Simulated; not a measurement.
# ZrSe2/ZrSe2 (1T bilayer): band gap by G0W0 on PBE, part 2 of 2

Aim: the quasiparticle gap of ZrSe2/ZrSe2 (1T bilayer), starting from PBE.

PBE, then G0W0 on it, plane waves, PAW. Known limits of the many-body steps: not at the basis limit; coarse mesh for a sheet; no spin-orbit coupling.

So far. Step 3 (The PBE band structure): The gap is indirect, with the least direct gap 0.78 eV higher.

**4. G0W0 on the 6×6×1 mesh**

G0W0 replaces the xc potential by the self-energy, built once from these orbitals. Only a window of levels is corrected, while the sums run over the empty bands that the input names. This step takes PAW set soft_1 files.

This step: G0W0 on PBE, plane waves, PAW; PAW set soft_1.

Input file input.yaml:

```yaml
crystal:
  lattice:
    - [3.7578087134, 0.0, 0.0]
    - [-1.8789043567, 3.2543578084, 0.0]
    - [0.0, 0.0, 42.8]
  atoms:
    - { symbol: Zr, position: [0.0, 0.0, 0.4226033834] }
    - { symbol: Se, position: [0.3333333333, 0.6666666667, 0.4596277667] }
    - { symbol: Se, position: [0.6666666667, 0.3333333333, 0.3854074656] }
    - { symbol: Zr, position: [0.6666666667, 0.3333333333, 0.5773966166] }
    - { symbol: Se, position: [0.0, 0.0, 0.6145925344] }
    - { symbol: Se, position: [0.3333333333, 0.6666666667, 0.5403722333] }
  periodic: [true, true, false]
kpoints:
  mp_grid: { grid: [6, 6, 1] }
hamiltonian:
  xc: pbe
  pseudopotentials: { kind: paw, paw: { folder: soft_1 } }
scf:
  occupations: { method: fixed }
  convergence: { dr2_threshold: 1.0e-10 }
gw:
  n_empty_bands: 771
  ecut_chi: 75.0
  qp_bands: [v2, c2]
  qp_kpoints: band_edges
  screening: { model: contour_deformation }
```

Started as:

```
> dft run input.yaml --threads 4 --pin off --max-ram 17510MiB --backend cpu --events-out ev --progress --plain --runs-dir out
```

Numbers of over 12 decimals in the logs are rounded to 6 here.

Output:

```text
[...]
Crystal: 6 atoms, lattice volume = 523.412 Å³
Basis set: ecut = 420 eV, 10283 PW (Γ)
Bands: 53, of which v1, the nominal top of the filled ones, is band 44 counted from 1 (43 counted from 0)
Symmetry: 12 space group operations
[...]
k-points: 7 of 36
[...]
SCF iter   1: F=—  HF=-30253.073051 eV  |F-HF|=—  |Δ(HF+E_count)|=         —  Δρ=2.05e-2  dr2=3.38e0  ethr=3.10e-3  ⟨swp⟩=6.7  Hψ=1380  notcnv=0  defer=47
[...]
SCF iter  12: F=-30252.121712 eV  HF=-30252.121712 eV  |F-HF|=1.16e-10  |Δ(HF+E_count)|=   1.62e-9  Δρ=1.27e-7  dr2=9.21e-11  ethr=1.00e-12  ⟨swp⟩=19.3  Hψ=2258  notcnv=0
SCF 1 converged in 12 iterations: F = -30252.121712 eV  dr2 = 9.21e-11
[...]
G₀W₀ screening: q 1/7
[... further progress lines ...]
SCF converged after 12 iterations
Free energy (F): -30252.121712 eV
[...]
Internal energy: -30252.121712 eV  (E = F + TS)
E sigma→0 (E₀):  -30252.121712 eV
Fermi energy:    -5.524822 eV
[...]
--- Band table (eV; the first three rows and the last of 7) ---
  k-point 0: bands = [... 40 lower, -5.6124, -5.6124, -5.5248, -5.5248, -4.4606, -4.4606, -4.4600, -4.4600, ... 5 higher]
  k-point 1: bands = [... 40 lower, -6.6756, -6.2808, -6.2146, -5.9759, -4.5480, -4.4882, -3.7190, -3.6857, ... 5 higher]
  k-point 2: bands = [... 40 lower, -7.0188, -6.6838, -6.6106, -6.5272, -5.0396, -4.9002, -3.1215, -3.0935, ... 5 higher]
  k-point 6: bands = [... 40 lower, -7.7376, -7.6129, -7.6129, -7.2797, -3.6733, -3.6733, -3.2764, -3.1506, ... 5 higher]
--- G₀W₀: contour deformation, 8 samples at zero and on the imaginary axis and 2 off it, 36 q-points, 771 empty bands' worth ---
  eigenvalues of the whole cell's RPA ε∞ on this k-mesh (on a slab, of 1 + 4πα/V) = 1.2505, 7.4908, 7.4908; static W/v taken at q = 0 is 0.294094
  gw.qp_kpoints: band_edges: 4 of 7 stored k-points solved, in 1 pass; an edge of the gap read off the rows below is read off those points alone
    valence top: of the k-points left out ik 4 came nearest to being solved in a further pass, in band 44 (counted from 1, as in the quasiparticle table): it holds the edge there only if its correction is more favourable than any solved in that band by at least 0.661 eV; those differ by 0.095 eV
    conduction bottom: of the k-points left out ik 5 came nearest to being solved in a further pass, in band 45 (counted from 1, as in the quasiparticle table): it holds the edge there only if its correction is more favourable than any solved in that band by at least 0.862 eV; those differ by 0.139 eV
    ik  band        ε_KS         Σx   Σc(E_QP)       V_xc       Z   E_QP_lin       E_QP  E_QP is
     0    43     -5.5248   -17.4822     1.4379   -15.7508  0.7068    -5.8226    -5.8183  root
     0    44     -5.5248   -17.4822     1.4379   -15.7508  0.7068    -5.8226    -5.8183  root
     0    45     -4.4606   -10.5606    -4.8526   -15.9470  0.6872    -3.9079    -3.9268  root
     0    46     -4.4606   -10.5606    -4.8526   -15.9470  0.6872    -3.9079    -3.9268  root
     1    43     -6.2146   -16.7876     1.2367   -15.2818  0.6974    -6.4874    -6.4836  root
     1    44     -5.9759   -16.9623     1.6858   -14.9472  0.6996    -6.3109    -6.3051  root
     1    45     -4.5480   -10.3271    -4.5654   -15.3596  0.6901    -4.0676    -4.0809  root
     1    46     -4.4882   -10.3934    -4.5917   -15.4595  0.6890    -3.9995    -4.0137  root
     2    43     -6.6106   -17.1701     1.7559   -15.0644  0.6909    -6.9672    -6.9603  root
     2    44     -6.5272   -17.1153     1.8445   -14.9470  0.6875    -6.8573    -6.8509  root
     2    45     -5.0396    -9.9525    -4.2235   -14.5861  0.6994    -4.6201    -4.6296  root
     2    46     -4.9002   -10.2118    -4.2280   -14.8648  0.6956    -4.4645    -4.4752  root
     3    43     -6.6723   -17.3727     2.0235   -14.9556  0.6898    -7.0756    -7.0660  root
     3    44     -6.5857   -17.4445     1.9837   -15.0728  0.6930    -6.9828    -6.9737  root
     3    45     -5.2364   -10.0754    -4.0418   -14.5117  0.7008    -4.8338    -4.8419  root
     3    46     -5.0692   -10.4597    -4.0312   -14.9057  0.6971    -4.6444    -4.6543  root
```

Elapsed: 16 min, on 4 threads of Arm Neoverse V1, shared host; peak memory 7 GiB.

This step gave:

```yaml
bands_summed: 815
plane_waves_in_the_screening_matrix: 799
q_points_in_the_mesh: 36
g0w0_gap_on_the_mesh: 0.9763 eV
k_of_the_valence_top: 0, 0, 0
k_of_the_conduction_bottom: 0, -0.5, 0
starting_gap_on_the_mesh: 0.2884 eV
z_at_the_valence_top: 0.7068
z_at_the_conduction_bottom: 0.7008
least_direct_g0w0_gap_on_the_computed_points: 1.891 eV
```

The gap on the mesh goes from 0.29 eV to 0.98 eV, a correction of +0.69 eV. Between the two edge states, bare exchange in place of the xc potential would open the gap by 6.17 eV, and correlation takes back 5.48 eV.

Limits: finite bands, cutoff and mesh; coarse mesh for a sheet; no spin-orbit coupling. v1 is the top filled band, c1 the lowest empty one. Levels before and after the correction, in eV, zero at the valence-band top of each column:

```csv
,conduction bottom,valence top
Kohn-Sham,0.29,0.00
G0W0,0.98,0.00
```

```csv
,level,occupation,energy (eV)
Kohn-Sham,Γ v2-v1,2,0.000
Kohn-Sham,Γ c1-c2,0,1.064
Kohn-Sham,(0 -0.5 0) v2,2,-1.148
Kohn-Sham,(0 -0.5 0) v1,2,-1.061
Kohn-Sham,(0 -0.5 0) c1,0,0.288
Kohn-Sham,(0 -0.5 0) c2,0,0.456
G0W0,Γ v2-v1,2,0.000
G0W0,Γ c1-c2,0,1.891
G0W0,(0 -0.5 0) v2,2,-1.248
G0W0,(0 -0.5 0) v1,2,-1.155
G0W0,(0 -0.5 0) c1,0,0.976
G0W0,(0 -0.5 0) c2,0,1.164
```

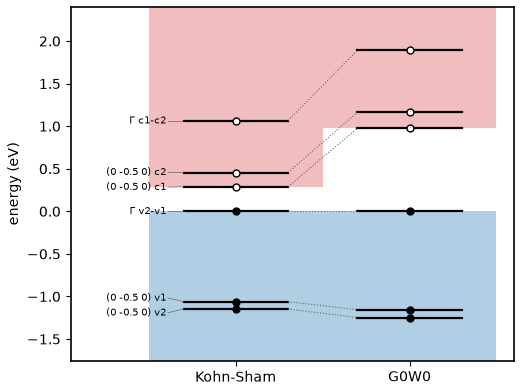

Levels before and after the correction. Shaded: valence and conduction bands. Filled marks are occupied levels, open marks empty ones.

How the two edges are built up, in eV (the quasiparticle level is the starting level plus Σx plus Σc less Vxc):

```csv
run,edge,start,Σx,Σc,Vxc,Z,QP
G0W0,valence top,-5.52,-17.48,1.44,-15.75,0.71,-5.82
G0W0,conduction bottom,-5.24,-10.08,-4.04,-14.51,0.70,-4.84
```

**5. Spin-orbit coupling**

The many-body steps leave out spin-orbit coupling, so its effect is taken from a two-component run, with twice the bands.

This step: DFT, PBE with spin-orbit coupling, plane waves, PAW; PAW set soft_1.

Edit input.yaml of step 4 so:

```diff
@@ -15,13 +15,21 @@
   mp_grid: { grid: [6, 6, 1] }
+  band_path:
+    path: [[0.0, 0.0, 0.0], [0.5, 0.0, 0.0], [0.3333333333, 0.3333333333, 0.0]]
+    npoints: 1
 hamiltonian:
   xc: pbe
-  pseudopotentials: { kind: paw, paw: { folder: soft_1 } }
+  pseudopotentials: { kind: paw_fr, paw: { folder: soft_1 } }
 scf:
-  occupations: { method: fixed }
-  convergence: { dr2_threshold: 1.0e-10 }
-gw:
-  n_empty_bands: 771
-  ecut_chi: 75.0
-  qp_bands: [v2, c2]
-  qp_kpoints: band_edges
-  screening: { model: contour_deformation }
+  occupations: { method: fermi_dirac, width: 0.02 }
+  n_extra_bands: 12
+magnetization:
+  noncollinear: true
+  spin_orbit: true
+output:
+  eigenvalues: true
+  forces: true
+  stress: true
+  write_density: true
+  write_potential: true
+  elf: true
+  volumetric_format: npy
```

Output:

```text
[...]
non-collinear run that drives no moment, with spin-orbit: no starting moment large enough to seed its density (crystal.atoms[].spin), no starting occupations that ask for one, no magnetisation constraint and no magnetic field, so the semilocal B_xc is pinned to zero
Crystal: 6 atoms, lattice volume = 523.412 Å³
Basis set: ecut = 420 eV, 10283 PW (Γ), exchange–correlation on 54×54×576 points (8 copies of the dense FFT grid, shifted against one another)
Bands: 100, of which v1, the nominal top of the filled ones, is band 88 counted from 1 (87 counted from 0)
Symmetry: 12 space group operations + 12 with time reversal
[...]
k-points: 7 of 36
Projection manifold: j_resolved (fully-relativistic pseudo-atomic orbitals)
[...]
SCF iter   1: F=—  HF=-30255.436428 eV  |F-HF|=—  |Δ(HF+E_count)|=         —  Δρ=2.05e-2  dr2=3.38e0  dr2_m=0.00e0 (ungated)  ethr=3.10e-3  |M|=0.00e0 ∫|m|=0.00e0 μB  |m|>n=0.0e0 m-floor=0.0e0 τ_xc=0.0e0  β_m=0.30  ⟨swp⟩=10.7  Hψ=2133  notcnv=0
[...]
spin=Noncollinear: Resta preconditioning applied to the charge; magnetization (m_x, m_y, m_z) channels mix plain (no charge-response kernel on spin).
SCF iter   2: F=—  HF=-30254.730908 eV  |F-HF|=—  |Δ(HF+E_count)|=   7.06e-1  Δρ=1.21e-2  dr2=1.04e0  dr2_m=0.00e0 (ungated)  ethr=3.10e-3  |M|=0.00e0 ∫|m|=0.00e0 μB  |m|>n=0.0e0 m-floor=0.0e0 τ_xc=0.0e0  β_m=0.45  ⟨swp⟩=2.9  Hψ=531  notcnv=0  defer=44
[...]
site 0: m = (+0.0000, +0.0000, +0.0000) μB, |m| = 0.0000 μB  (R = 1.11 Å)
  site 1: m = (+0.0000, +0.0000, +0.0000) μB, |m| = 0.0000 μB  (R = 1.11 Å)
  site 2: m = (+0.0000, +0.0000, +0.0000) μB, |m| = 0.0000 μB  (R = 1.11 Å)
  site 3: m = (+0.0000, +0.0000, +0.0000) μB, |m| = 0.0000 μB  (R = 1.11 Å)
  site 4: m = (+0.0000, +0.0000, +0.0000) μB, |m| = 0.0000 μB  (R = 1.11 Å)
  site 5: m = (+0.0000, +0.0000, +0.0000) μB, |m| = 0.0000 μB  (R = 1.11 Å)
Free energy (F): -30254.492408 eV
[...]
Internal energy: -30254.491823 eV  (E = F + TS)
E sigma→0 (E₀):  -30254.492115 eV
Entropy (-TS):   -0.000586 eV (-0.098 meV/atom)
Fermi energy:    -5.309055 eV
[...]
--- Forces (eV/Å), atoms counted from 1 ---
  atom   1  Zr    -0.00000000    -0.00000000    -0.05449387
  atom   2  Se     0.00000000    -0.00000000    -0.00458303
  atom   3  Se    -0.00000000     0.00000000    -0.09956771
  atom   4  Zr     0.00000000     0.00000000     0.05449387
  atom   5  Se     0.00000000    -0.00000000     0.09956771
  atom   6  Se     0.00000000     0.00000000     0.00458303
  max |Σ_I F_I| component: 1.82e-17 eV/Å
--- 2D stress c σ (N/m, compression-positive) ---
        2.594855       0.000000       0.000000
        0.000000       2.594855       0.000000
        0.000000       0.000000       0.000000
  P = ½ c Tr σ = 2.5949 N/m
--- Band table (eV; the first three rows and the last of 7) ---
  k-point 0: bands = [... 84 lower, -5.4541, -5.4541, -5.3642, -5.3642, -4.4633, -4.4633, -4.4589, -4.4589, ... 8 higher]
  k-point 1: bands = [... 84 lower, -6.1838, -6.1838, -5.9334, -5.9334, -4.5434, -4.5434, -4.4839, -4.4839, ... 8 higher]
  k-point 2: bands = [... 84 lower, -6.5855, -6.5855, -6.4598, -6.4598, -5.0343, -5.0343, -4.8953, -4.8953, ... 8 higher]
  k-point 6: bands = [... 84 lower, -7.5808, -7.5808, -7.2701, -7.2701, -3.6700, -3.6700, -3.6697, -3.6697, ... 8 higher]
[key lines of the parts left out:]
SCF converged after 10 iterations
Magnetization: |M| = 0.0000 μB,  M = (+0.0000, +0.0000, +0.0000) μB
```

Wall time 51 s (4 threads); peak memory 3.2 GiB; 3.3 min of CPU time.

This step gave:

| Quantity | Value |
| --- | --- |
| gap | 0.1329 eV |
| valence top at | Γ |
| conduction bottom at | M |
| least direct gap | 0.9009 eV |
| cell height | 42.80 Å |
| thickness between outer atoms | 9.809 Å |
| ionisation potential (top face) | 5.364 eV |
| electron affinity (top face) | 5.231 eV |

The gap stands −0.16 eV against PBE.

With spin-orbit coupling the PBE gap goes from 0.288 eV to 0.133 eV, a change of −0.156 eV, read at the same corners and edge points and on the mesh. Added to the G0W0 gap, 0.976 eV, it gives 0.821 eV.

**6. Summary of results**

* PBE gap: 0.29 eV, indirect
* G0W0 gap on the mesh: 0.98 eV, from k = Γ to k = (0.000, -0.500, 0.000)
* with the spin-orbit change: 0.82 eV
* GW settings: 6×6×1 mesh, 771 empty bands, screening to 75 eV, PAW set soft_1 files
* known limits: not at the basis limit; coarse mesh for a sheet

In words: The correction moves the gap on the mesh from 0.29 eV to 0.98 eV (+0.69 eV): the valence edge shifts by −0.29 eV and the conduction edge by +0.39 eV on the run's own scale; in a sheet such absolute shifts are far from their band limit. Z is 0.71 and 0.70 at the edges, as usual for well-defined quasiparticles. The GW step took 16 min, about 101 times the 9.4 s of the PBE step. The run is at finite bands, cutoff and mesh; with a second rung (356 bands and 41 eV gave 0.88 eV, 815 bands and 75 eV 0.98 eV), a line in one over the bands estimates the limit at 1.05 eV on this mesh. The mesh in the plane is coarse for a sheet; gap and any exciton binding can still move on denser ones.

[Paths, hosts, dates, memory and timing lines, banners, echoed tables and standing remarks are left out of the program output.]

[Logs are printed without paths, hosts, clocks, repeated set-up lines and the standing remarks that a program may print on its own settings, such as how far it seeks lower states.]

[Runs of the session that timed out or met a known fault of the program may be left out.]

[Cells called generated may have been cut or substituted from an entry of the Crystallography Open Database or the Materials Project.]

[Hosts, paths, dates, database ids (printed as entryN), source tags and the programs' standing remarks are cut or masked in the printed files.]
